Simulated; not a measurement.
## Molecular dynamics, with input and output: SnH$_{4}$O (part 1 of 5)

The run: molecular dynamics of SnH$_{4}$O. Method and program: RKS PBE0/def2-SVP.

It belongs to a series of runs on one base structure; here: dynamics from the highest image of the converged band.

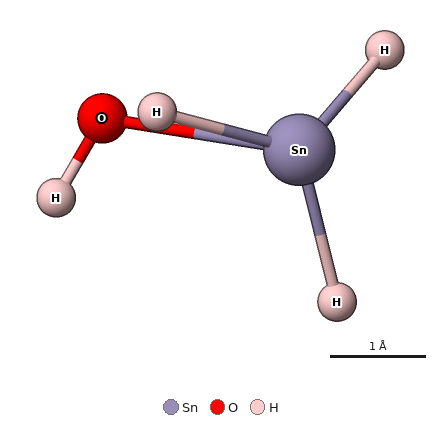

**Figure 1.** The starting structure (ball-and-stick view, seen on its broad side). Sticks mark near contacts.

Input file:
```yaml
crystal:
  periodic: [false, false, false]
  atoms:
    - { symbol: Sn, position_ang: [0.206932, 0.031812, -0.332635] }
    - { symbol: O, position_ang: [0.831726, 0.211783, 1.745317] }
    - { symbol: H, position_ang: [0.76434, -0.636051, 2.20832] }
    - { symbol: H, position_ang: [1.738996, -0.027323, 0.528239] }
    - { symbol: H, position_ang: [-0.754298, 1.437073, -0.607082] }
    - { symbol: H, position_ang: [-0.897997, -1.298693, -0.391661] }
basis:
  gaussian: { orbitals: def2-SVP }
hamiltonian:
  xc: pbe0
md:
  timestep: 0.5
  n_steps: 200
  ensemble: nve
  temperature: 100.0
  initial_velocities: maxwell_boltzmann
  seed: 5305
```

Launched with:
```bash
dft run input.yaml --threads 1 --pin off --max-ram 2048MiB --backend cpu --events-out ev --progress --plain --runs-dir out
```

Output:
```
Engine: dft, aarch64-unknown-linux-gnu
Functional definition: PBE0
  parameter a = 0.25
  parameter kappa = 0.804
  parameter beta = 0.06672455060314922
  exchange = (1 - a)*pbe_x(kappa = kappa, mu = beta*pi^2/3) + a*exact_x
  correlation = pbe_c(beta = beta)
732 factors; integrals over basis functions are off by at most 3.3e-4 eV
mean field evaluation 1: about -7931.3689 eV, gradient 5.3e1 eV
mean field evaluation 2: about -7873.6462 eV, gradient 1.5e2 eV
mean field evaluation 4: about -7937.0467 eV, gradient 4.8e0 eV
mean field evaluation 8: about -7937.1365 eV, gradient 1.3e-1 eV
mean field evaluation 16: about -7937.1366 eV, gradient 1.1e-5 eV
mean field -7937.13657338 eV, -291.6843890875 hartree, gradient 1.1e-5 eV, S^2 0.000000; 0 other end points of the search recorded, 0 dependent functions left out
the calculation of the forces begins
reference -7937.13659961 eV, -291.6843900512 hartree; 17, 17 occupied and 43, 43 virtual orbitals, 732 factors
md step     0: t =     0.00 fs  T =   100.0 K  F+E_penalty+E_count = -7937.13657338 eV  E_kin = 0.051704 eV  conserved = -7937.08486939 eV  (26 SCF iters)
these checks for a lower state are left out or cut short: starts, cluster_reference, orbital_swaps, neighbouring_geometries, increment
732 factors; integrals over basis functions are off by at most 3.2e-4 eV
mean field -7937.13630885 eV, -291.6843793659 hartree, gradient 1.3e-5 eV, S^2 0.000000; 0 other end points of the search recorded, 0 dependent functions left out
the calculation of the forces begins
reference -7937.13633507 eV, -291.6843803296 hartree; 17, 17 occupied and 43, 43 virtual orbitals, 732 factors
md step     1: t =     0.50 fs  T =    99.5 K  F+E_penalty+E_count = -7937.13630885 eV  E_kin = 0.051440 eV  conserved = -7937.08486891 eV  (24 SCF iters)
[... from here on the SCF iterations and repeated set-up lines of each step are left out, up to the last step ...]
md step     2: t =     1.00 fs  T =    97.8 K  F+E_penalty+E_count = -7937.13545362 eV  E_kin = 0.050588 eV  conserved = -7937.08486525 eV  (24 SCF iters)
md step     3: t =     1.50 fs  T =    95.2 K  F+E_penalty+E_count = -7937.13406748 eV  E_kin = 0.049208 eV  conserved = -7937.08485951 eV  (24 SCF iters)
md step     4: t =     2.00 fs  T =    91.7 K  F+E_penalty+E_count = -7937.13224266 eV  E_kin = 0.047389 eV  conserved = -7937.08485326 eV  (24 SCF iters)
md step     5: t =     2.50 fs  T =    87.5 K  F+E_penalty+E_count = -7937.13007969 eV  E_kin = 0.045232 eV  conserved = -7937.08484780 eV  (24 SCF iters)
md step     6: t =     3.00 fs  T =    82.8 K  F+E_penalty+E_count = -7937.12766696 eV  E_kin = 0.042823 eV  conserved = -7937.08484368 eV  (24 SCF iters)
md step     7: t =     3.50 fs  T =    77.8 K  F+E_penalty+E_count = -7937.12507162 eV  E_kin = 0.040231 eV  conserved = -7937.08484065 eV  (23 SCF iters)
md step     8: t =     4.00 fs  T =    72.5 K  F+E_penalty+E_count = -7937.12234407 eV  E_kin = 0.037506 eV  conserved = -7937.08483775 eV  (22 SCF iters)
md step     9: t =     4.50 fs  T =    67.1 K  F+E_penalty+E_count = -7937.11953240 eV  E_kin = 0.034698 eV  conserved = -7937.08483399 eV  (22 SCF iters)
md step    10: t =     5.00 fs  T =    61.6 K  F+E_penalty+E_count = -7937.11669767 eV  E_kin = 0.031869 eV  conserved = -7937.08482883 eV  (23 SCF iters)
md step    11: t =     5.50 fs  T =    56.3 K  F+E_penalty+E_count = -7937.11392159 eV  E_kin = 0.029099 eV  conserved = -7937.08482274 eV  (23 SCF iters)
md step    12: t =     6.00 fs  T =    51.2 K  F+E_penalty+E_count = -7937.11130050 eV  E_kin = 0.026484 eV  conserved = -7937.08481676 eV  (23 SCF iters)
md step    13: t =     6.50 fs  T =    46.6 K  F+E_penalty+E_count = -7937.10892877 eV  E_kin = 0.024117 eV  conserved = -7937.08481213 eV  (22 SCF iters)
md step    14: t =     7.00 fs  T =    42.7 K  F+E_penalty+E_count = -7937.10687967 eV  E_kin = 0.022070 eV  conserved = -7937.08480952 eV  (22 SCF iters)
md step    15: t =     7.50 fs  T =    39.4 K  F+E_penalty+E_count = -7937.10519533 eV  E_kin = 0.020387 eV  conserved = -7937.08480852 eV  (22 SCF iters)
md step    16: t =     8.00 fs  T =    36.9 K  F+E_penalty+E_count = -7937.10389303 eV  E_kin = 0.019085 eV  conserved = -7937.08480773 eV  (22 SCF iters)
md step    17: t =     8.50 fs  T =    35.2 K  F+E_penalty+E_count = -7937.10298712 eV  E_kin = 0.018182 eV  conserved = -7937.08480529 eV  (22 SCF iters)
md step    18: t =     9.00 fs  T =    34.3 K  F+E_penalty+E_count = -7937.10251792 eV  E_kin = 0.017718 eV  conserved = -7937.08479968 eV  (22 SCF iters)
md step    19: t =     9.50 fs  T =    34.4 K  F+E_penalty+E_count = -7937.10257585 eV  E_kin = 0.017786 eV  conserved = -7937.08479012 eV  (22 SCF iters)
md step    20: t =    10.00 fs  T =    35.9 K  F+E_penalty+E_count = -7937.10331288 eV  E_kin = 0.018536 eV  conserved = -7937.08477682 eV  (23 SCF iters)
md step    21: t =    10.50 fs  T =    39.0 K  F+E_penalty+E_count = -7937.10493982 eV  E_kin = 0.020179 eV  conserved = -7937.08476045 eV  (23 SCF iters)
md step    22: t =    11.00 fs  T =    44.4 K  F+E_penalty+E_count = -7937.10771642 eV  E_kin = 0.022975 eV  conserved = -7937.08474143 eV  (24 SCF iters)
md step    23: t =    11.50 fs  T =    52.7 K  F+E_penalty+E_count = -7937.11194482 eV  E_kin = 0.027226 eV  conserved = -7937.08471931 eV  (23 SCF iters)
md step    24: t =    12.00 fs  T =    64.4 K  F+E_penalty+E_count = -7937.11797643 eV  E_kin = 0.033284 eV  conserved = -7937.08469249 eV  (27 SCF iters)
md step    25: t =    12.50 fs  T =    80.4 K  F+E_penalty+E_count = -7937.12623823 eV  E_kin = 0.041580 eV  conserved = -7937.08465804 eV  (27 SCF iters)
md step    26: t =    13.00 fs  T =   101.9 K  F+E_penalty+E_count = -7937.13727903 eV  E_kin = 0.052667 eV  conserved = -7937.08461200 eV  (27 SCF iters)
md step    27: t =    13.50 fs  T =   130.1 K  F+E_penalty+E_count = -7937.15183139 eV  E_kin = 0.067282 eV  conserved = -7937.08454989 eV  (26 SCF iters)
md step    28: t =    14.00 fs  T =   167.1 K  F+E_penalty+E_count = -7937.17088368 eV  E_kin = 0.086417 eV  conserved = -7937.08446680 eV  (26 SCF iters)
md step    29: t =    14.50 fs  T =   215.5 K  F+E_penalty+E_count = -7937.19575926 eV  E_kin = 0.111402 eV  conserved = -7937.08435745 eV  (25 SCF iters)
md step    30: t =    15.00 fs  T =   278.5 K  F+E_penalty+E_count = -7937.22820370 eV  E_kin = 0.143987 eV  conserved = -7937.08421631 eV  (26 SCF iters)
md step    31: t =    15.50 fs  T =   360.6 K  F+E_penalty+E_count = -7937.27047936 eV  E_kin = 0.186440 eV  conserved = -7937.08403918 eV  (26 SCF iters)
md step    32: t =    16.00 fs  T =   467.3 K  F+E_penalty+E_count = -7937.32544719 eV  E_kin = 0.241619 eV  conserved = -7937.08382803 eV  (26 SCF iters)
md step    33: t =    16.50 fs  T =   605.3 K  F+E_penalty+E_count = -7937.39656145 eV  E_kin = 0.312956 eV  conserved = -7937.08360573 eV  (26 SCF iters)
md step    34: t =    17.00 fs  T =   781.6 K  F+E_penalty+E_count = -7937.48757343 eV  E_kin = 0.404126 eV  conserved = -7937.08344744 eV  (26 SCF iters)
md step    35: t =    17.50 fs  T =  1001.8 K  F+E_penalty+E_count = -7937.60149408 eV  E_kin = 0.517953 eV  conserved = -7937.08354108 eV  (27 SCF iters)
md step    36: t =    18.00 fs  T =  1264.3 K  F+E_penalty+E_count = -7937.73797034 eV  E_kin = 0.653694 eV  conserved = -7937.08427683 eV  (27 SCF iters)
md step    37: t =    18.50 fs  T =  1550.5 K  F+E_penalty+E_count = -7937.88794660 eV  E_kin = 0.801668 eV  conserved = -7937.08627872 eV  (27 SCF iters)
md step    38: t =    19.00 fs  T =  1809.4 K  F+E_penalty+E_count = -7938.02561494 eV  E_kin = 0.935556 eV  conserved = -7937.09005846 eV  (27 SCF iters)
md step    39: t =    19.50 fs  T =  1951.6 K  F+E_penalty+E_count = -7938.10367743 eV  E_kin = 1.009050 eV  conserved = -7937.09462764 eV  (25 SCF iters)
md step    40: t =    20.00 fs  T =  1888.9 K  F+E_penalty+E_count = -7938.07202518 eV  E_kin = 0.976621 eV  conserved = -7937.09540389 eV  (24 SCF iters)
md step    41: t =    20.50 fs  T =  1657.2 K  F+E_penalty+E_count = -7937.94357085 eV  E_kin = 0.856846 eV  conserved = -7937.08672473 eV  (23 SCF iters)
md step    42: t =    21.00 fs  T =  1513.3 K  F+E_penalty+E_count = -7937.85754706 eV  E_kin = 0.782460 eV  conserved = -7937.07508671 eV  (24 SCF iters)
md step    43: t =    21.50 fs  T =  1731.7 K  F+E_penalty+E_count = -7937.97348970 eV  E_kin = 0.895376 eV  conserved = -7937.07811383 eV  (25 SCF iters)
md step    44: t =    22.00 fs  T =  2236.4 K  F+E_penalty+E_count = -7938.24855221 eV  E_kin = 1.156301 eV  conserved = -7937.09225153 eV  (25 SCF iters)
md step    45: t =    22.50 fs  T =  2676.3 K  F+E_penalty+E_count = -7938.48338334 eV  E_kin = 1.383735 eV  conserved = -7937.09964858 eV  (24 SCF iters)
md step    46: t =    23.00 fs  T =  2821.1 K  F+E_penalty+E_count = -7938.55622171 eV  E_kin = 1.458637 eV  conserved = -7937.09758505 eV  (24 SCF iters)
md step    47: t =    23.50 fs  T =  2683.9 K  F+E_penalty+E_count = -7938.48004183 eV  E_kin = 1.387707 eV  conserved = -7937.09233504 eV  (24 SCF iters)
md step    48: t =    24.00 fs  T =  2390.7 K  F+E_penalty+E_count = -7938.32396354 eV  E_kin = 1.236100 eV  conserved = -7937.08786326 eV  (28 SCF iters)
md step    49: t =    24.50 fs  T =  2065.0 K  F+E_penalty+E_count = -7938.15267668 eV  E_kin = 1.067668 eV  conserved = -7937.08500838 eV  (28 SCF iters)
md step    50: t =    25.00 fs  T =  1791.4 K  F+E_penalty+E_count = -7938.00963582 eV  E_kin = 0.926220 eV  conserved = -7937.08341616 eV  (28 SCF iters)
md step    51: t =    25.50 fs  T =  1619.6 K  F+E_penalty+E_count = -7937.92000424 eV  E_kin = 0.837403 eV  conserved = -7937.08260123 eV  (29 SCF iters)
md step    52: t =    26.00 fs  T =  1575.9 K  F+E_penalty+E_count = -7937.89704595 eV  E_kin = 0.814790 eV  conserved = -7937.08225629 eV  (29 SCF iters)
md step    53: t =    26.50 fs  T =  1671.4 K  F+E_penalty+E_count = -7937.94646726 eV  E_kin = 0.864173 eV  conserved = -7937.08229428 eV  (29 SCF iters)
md step    54: t =    27.00 fs  T =  1904.7 K  F+E_penalty+E_count = -7938.06764838 eV  E_kin = 0.984808 eV  conserved = -7937.08284006 eV  (24 SCF iters)
md step    55: t =    27.50 fs  T =  2258.1 K  F+E_penalty+E_count = -7938.25175341 eV  E_kin = 1.167510 eV  conserved = -7937.08424345 eV  (24 SCF iters)
md step    56: t =    28.00 fs  T =  2687.5 K  F+E_penalty+E_count = -7938.47662693 eV  E_kin = 1.389540 eV  conserved = -7937.08708695 eV  (22 SCF iters)
md step    57: t =    28.50 fs  T =  3107.9 K  F+E_penalty+E_count = -7938.69886089 eV  E_kin = 1.606897 eV  conserved = -7937.09196396 eV  (22 SCF iters)
md step    58: t =    29.00 fs  T =  3383.1 K  F+E_penalty+E_count = -7938.84758176 eV  E_kin = 1.749223 eV  conserved = -7937.09835923 eV  (22 SCF iters)
md step    59: t =    29.50 fs  T =  3357.6 K  F+E_penalty+E_count = -7938.83800184 eV  E_kin = 1.736018 eV  conserved = -7937.10198396 eV  (22 SCF iters)
md step    60: t =    30.00 fs  T =  2989.8 K  F+E_penalty+E_count = -7938.64007298 eV  E_kin = 1.545857 eV  conserved = -7937.09421648 eV  (23 SCF iters)
md step    61: t =    30.50 fs  T =  2541.0 K  F+E_penalty+E_count = -7938.38995045 eV  E_kin = 1.313805 eV  conserved = -7937.07614547 eV  (22 SCF iters)
md step    62: t =    31.00 fs  T =  2459.4 K  F+E_penalty+E_count = -7938.34351091 eV  E_kin = 1.271618 eV  conserved = -7937.07189245 eV  (22 SCF iters)
md step    63: t =    31.50 fs  T =  2841.9 K  F+E_penalty+E_count = -7938.55768598 eV  E_kin = 1.469391 eV  conserved = -7937.08829502 eV  (22 SCF iters)
md step    64: t =    32.00 fs  T =  3300.2 K  F+E_penalty+E_count = -7938.80683565 eV  E_kin = 1.706354 eV  conserved = -7937.10048169 eV  (22 SCF iters)
md step    65: t =    32.50 fs  T =  3477.2 K  F+E_penalty+E_count = -7938.89748142 eV  E_kin = 1.797870 eV  conserved = -7937.09961175 eV  (22 SCF iters)
md step    66: t =    33.00 fs  T =  3331.3 K  F+E_penalty+E_count = -7938.81596715 eV  E_kin = 1.722414 eV  conserved = -7937.09355302 eV  (22 SCF iters)
md step    67: t =    33.50 fs  T =  2997.4 K  F+E_penalty+E_count = -7938.63797097 eV  E_kin = 1.549766 eV  conserved = -7937.08820473 eV  (22 SCF iters)
md step    68: t =    34.00 fs  T =  2620.4 K  F+E_penalty+E_count = -7938.43974842 eV  E_kin = 1.354873 eV  conserved = -7937.08487560 eV  (22 SCF iters)
md step    69: t =    34.50 fs  T =  2299.3 K  F+E_penalty+E_count = -7938.27192373 eV  E_kin = 1.188826 eV  conserved = -7937.08309749 eV  (22 SCF iters)
md step    70: t =    35.00 fs  T =  2089.9 K  F+E_penalty+E_count = -7938.16280227 eV  E_kin = 1.080564 eV  conserved = -7937.08223830 eV  (22 SCF iters)
md step    71: t =    35.50 fs  T =  2020.3 K  F+E_penalty+E_count = -7938.12651591 eV  E_kin = 1.044583 eV  conserved = -7937.08193261 eV  (23 SCF iters)
md step    72: t =    36.00 fs  T =  2100.4 K  F+E_penalty+E_count = -7938.16810965 eV  E_kin = 1.085991 eV  conserved = -7937.08211889 eV  (24 SCF iters)
md step    73: t =    36.50 fs  T =  2323.5 K  F+E_penalty+E_count = -7938.28436637 eV  E_kin = 1.201344 eV  conserved = -7937.08302253 eV  (23 SCF iters)
md step    74: t =    37.00 fs  T =  2660.0 K  F+E_penalty+E_count = -7938.46048657 eV  E_kin = 1.375324 eV  conserved = -7937.08516252 eV  (23 SCF iters)
md step    75: t =    37.50 fs  T =  3043.4 K  F+E_penalty+E_count = -7938.66281513 eV  E_kin = 1.573547 eV  conserved = -7937.08926852 eV  (23 SCF iters)
md step    76: t =    38.00 fs  T =  3354.1 K  F+E_penalty+E_count = -7938.82982795 eV  E_kin = 1.734207 eV  conserved = -7937.09562108 eV  (22 SCF iters)
md step    77: t =    38.50 fs  T =  3425.7 K  F+E_penalty+E_count = -7938.87306877 eV  E_kin = 1.771230 eV  conserved = -7937.10183842 eV  (22 SCF iters)
md step    78: t =    39.00 fs  T =  3134.7 K  F+E_penalty+E_count = -7938.72070773 eV  E_kin = 1.620744 eV  conserved = -7937.09996406 eV  (22 SCF iters)
md step    79: t =    39.50 fs  T =  2607.7 K  F+E_penalty+E_count = -7938.43176175 eV  E_kin = 1.348277 eV  conserved = -7937.08348475 eV  (22 SCF iters)
md step    80: t =    40.00 fs  T =  2295.2 K  F+E_penalty+E_count = -7938.25648173 eV  E_kin = 1.186687 eV  conserved = -7937.06979465 eV  (22 SCF iters)
md step    81: t =    40.50 fs  T =  2514.6 K  F+E_penalty+E_count = -7938.38128340 eV  E_kin = 1.300159 eV  conserved = -7937.08112425 eV  (23 SCF iters)
md step    82: t =    41.00 fs  T =  3007.5 K  F+E_penalty+E_count = -7938.65333967 eV  E_kin = 1.555013 eV  conserved = -7937.09832661 eV  (22 SCF iters)
md step    83: t =    41.50 fs  T =  3315.1 K  F+E_penalty+E_count = -7938.81564774 eV  E_kin = 1.714057 eV  conserved = -7937.10159085 eV  (22 SCF iters)
md step    84: t =    42.00 fs  T =  3274.1 K  F+E_penalty+E_count = -7938.78891722 eV  E_kin = 1.692840 eV  conserved = -7937.09607757 eV  (22 SCF iters)
md step    85: t =    42.50 fs  T =  2983.6 K  F+E_penalty+E_count = -7938.63265732 eV  E_kin = 1.542630 eV  conserved = -7937.09002683 eV  (22 SCF iters)
md step    86: t =    43.00 fs  T =  2598.5 K  F+E_penalty+E_count = -7938.42955121 eV  E_kin = 1.343511 eV  conserved = -7937.08603983 eV  (22 SCF iters)
md step    87: t =    43.50 fs  T =  2233.9 K  F+E_penalty+E_count = -7938.23883790 eV  E_kin = 1.155005 eV  conserved = -7937.08383331 eV  (22 SCF iters)
md step    88: t =    44.00 fs  T =  1958.2 K  F+E_penalty+E_count = -7938.09514036 eV  E_kin = 1.012465 eV  conserved = -7937.08267520 eV  (24 SCF iters)
md step    89: t =    44.50 fs  T =  1808.9 K  F+E_penalty+E_count = -7938.01736233 eV  E_kin = 0.935248 eV  conserved = -7937.08211419 eV  (24 SCF iters)
md step    90: t =    45.00 fs  T =  1804.2 K  F+E_penalty+E_count = -7938.01484968 eV  E_kin = 0.932830 eV  conserved = -7937.08201920 eV  (24 SCF iters)
md step    91: t =    45.50 fs  T =  1947.0 K  F+E_penalty+E_count = -7938.08917570 eV  E_kin = 1.006664 eV  conserved = -7937.08251192 eV  (24 SCF iters)
md step    92: t =    46.00 fs  T =  2221.0 K  F+E_penalty+E_count = -7938.23227350 eV  E_kin = 1.148329 eV  conserved = -7937.08394406 eV  (24 SCF iters)
md step    93: t =    46.50 fs  T =  2581.0 K  F+E_penalty+E_count = -7938.42136289 eV  E_kin = 1.334482 eV  conserved = -7937.08688085 eV  (24 SCF iters)
md step    94: t =    47.00 fs  T =  2939.0 K  F+E_penalty+E_count = -7938.61143441 eV  E_kin = 1.519581 eV  conserved = -7937.09185312 eV  (23 SCF iters)
md step    95: t =    47.50 fs  T =  3156.3 K  F+E_penalty+E_count = -7938.73018857 eV  E_kin = 1.631935 eV  conserved = -7937.09825380 eV  (23 SCF iters)
md step    96: t =    48.00 fs  T =  3077.8 K  F+E_penalty+E_count = -7938.69316759 eV  E_kin = 1.591334 eV  conserved = -7937.10183357 eV  (23 SCF iters)
md step    97: t =    48.50 fs  T =  2664.6 K  F+E_penalty+E_count = -7938.47206235 eV  E_kin = 1.377710 eV  conserved = -7937.09435197 eV  (22 SCF iters)
md step    98: t =    49.00 fs  T =  2175.5 K  F+E_penalty+E_count = -7938.20170756 eV  E_kin = 1.124831 eV  conserved = -7937.07687665 eV  (22 SCF iters)
md step    99: t =    49.50 fs  T =  2054.3 K  F+E_penalty+E_count = -7938.13436295 eV  E_kin = 1.062145 eV  conserved = -7937.07221821 eV  (24 SCF iters)
md step   100: t =    50.00 fs  T =  2410.4 K  F+E_penalty+E_count = -7938.33379911 eV  E_kin = 1.246283 eV  conserved = -7937.08751648 eV  (22 SCF iters)
md step   101: t =    50.50 fs  T =  2875.5 K  F+E_penalty+E_count = -7938.58639222 eV  E_kin = 1.486770 eV  conserved = -7937.09962260 eV  (24 SCF iters)
md step   102: t =    51.00 fs  T =  3089.7 K  F+E_penalty+E_count = -7938.69696143 eV  E_kin = 1.597485 eV  conserved = -7937.09947596 eV  (23 SCF iters)
md step   103: t =    51.50 fs  T =  2988.7 K  F+E_penalty+E_count = -7938.63937500 eV  E_kin = 1.545295 eV  conserved = -7937.09408009 eV  (25 SCF iters)
md step   104: t =    52.00 fs  T =  2686.5 K  F+E_penalty+E_count = -7938.47804863 eV  E_kin = 1.389038 eV  conserved = -7937.08901075 eV  (23 SCF iters)
md step   105: t =    52.50 fs  T =  2318.1 K  F+E_penalty+E_count = -7938.28416383 eV  E_kin = 1.198536 eV  conserved = -7937.08562809 eV  (24 SCF iters)
md step   106: t =    53.00 fs  T =  1982.6 K  F+E_penalty+E_count = -7938.10872757 eV  E_kin = 1.025097 eV  conserved = -7937.08363071 eV  (24 SCF iters)
md step   107: t =    53.50 fs  T =  1742.1 K  F+E_penalty+E_count = -7937.98329308 eV  E_kin = 0.900760 eV  conserved = -7937.08253281 eV  (24 SCF iters)
md step   108: t =    54.00 fs  T =  1631.8 K  F+E_penalty+E_count = -7937.92575823 eV  E_kin = 0.843713 eV  conserved = -7937.08204480 eV  (24 SCF iters)
md step   109: t =    54.50 fs  T =  1667.3 K  F+E_penalty+E_count = -7937.94418073 eV  E_kin = 0.862076 eV  conserved = -7937.08210472 eV  (24 SCF iters)
md step   110: t =    55.00 fs  T =  1846.4 K  F+E_penalty+E_count = -7938.03751477 eV  E_kin = 0.954638 eV  conserved = -7937.08287691 eV  (27 SCF iters)
md step   111: t =    55.50 fs  T =  2143.7 K  F+E_penalty+E_count = -7938.19314663 eV  E_kin = 1.108367 eV  conserved = -7937.08477936 eV  (27 SCF iters)
md step   112: t =    56.00 fs  T =  2500.0 K  F+E_penalty+E_count = -7938.38103693 eV  E_kin = 1.292586 eV  conserved = -7937.08845138 eV  (28 SCF iters)
md step   113: t =    56.50 fs  T =  2807.1 K  F+E_penalty+E_count = -7938.54570478 eV  E_kin = 1.451402 eV  conserved = -7937.09430255 eV  (27 SCF iters)
md step   114: t =    57.00 fs  T =  2908.2 K  F+E_penalty+E_count = -7938.60443747 eV  E_kin = 1.503645 eV  conserved = -7937.10079243 eV  (27 SCF iters)
```

Cost: the PBE0/def2-SVP dynamics run behind this (6 atoms in its input) took 5.7 min (wall time) on one thread of Arm Neoverse V2, with a peak memory of 0.1 GiB. The host was shared, so the time is rough. The program was a development build.
